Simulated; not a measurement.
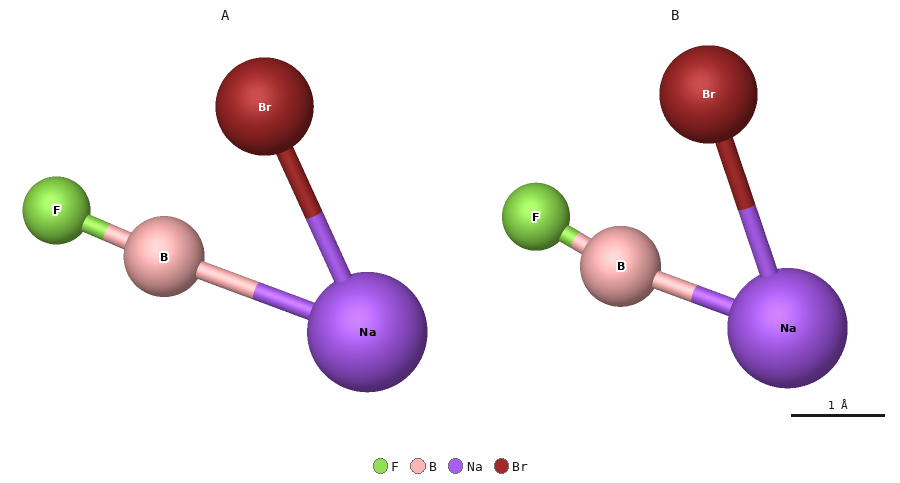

Two geometries of NaBBrF, drawn at one scale. One is the start of a relaxation, the other its converged end. Style: ball-and-stick. Shown at a tilt.

Level of theory: RKS PBE-D4/def2-SVP. Set-up: force threshold 0.03 eV/Å; at most 250 steps.

### Which geometry has the lower energy?

Structure A is the relaxed one. It is one of the separated reactants of a reaction. After 7 geometry steps the energy has fallen by 61.9 kcal/mol. The largest force component goes from 21 to 0.018 eV/Å. The largest moves after the best rigid fit, 0.35 Å, are those of F and Na atoms. By element the largest moves are Na 0.35 Å, F 0.35 Å, Br 0.15 Å, B 0.13 Å. Near-neighbour distances that change, for instance: B–Na 2.001 → 2.435 Å, Br–F 2.718 → 2.959 Å, B–F 1.076 → 1.306 Å, Br–Na 2.773 → 2.746 Å. Bond angles that change, for instance: F–B–Na 168.6° → 176.9°, B–Na–Br 59.2° → 52.6°.

The run behind this (4 atoms in its input) took 12 s of wall time on 2 threads of Arm Neoverse V1. Launch command: `dft run in.yaml --threads 2 --pin off --events-out ev --progress --plain --max-ram 4352MiB`. The host was shared with other jobs. The program was a development build.
